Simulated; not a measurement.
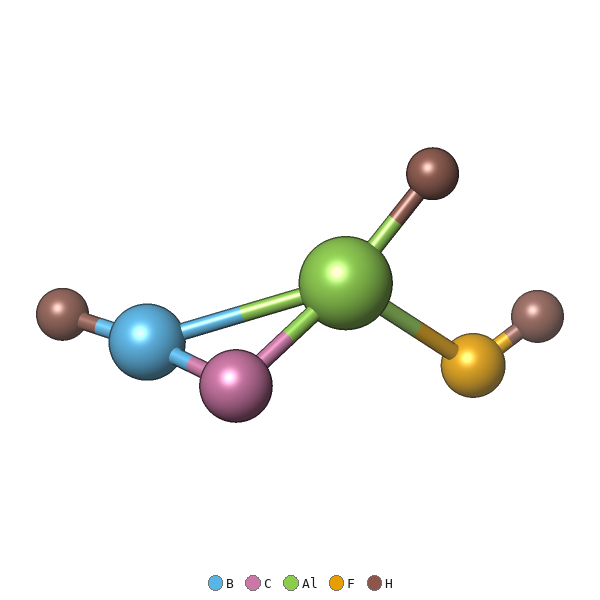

Computed geometry: PBE0-D4/def2-TZVP optimisation. No frequency run is at hand to confirm it as a minimum. Properties computed with RKS PBE0-D4/def2-TZVP.

### Estimate the dipole moment.

6.30 D.

### Give the dispersion correction at this level.

−8.7 kJ/mol.

Cost: the PBE0-D4/def2-TZVP run behind this (7 atoms in its input) took 19 s of wall time on 2 threads of Arm Neoverse V2. The host was shared, and the program was a development build.
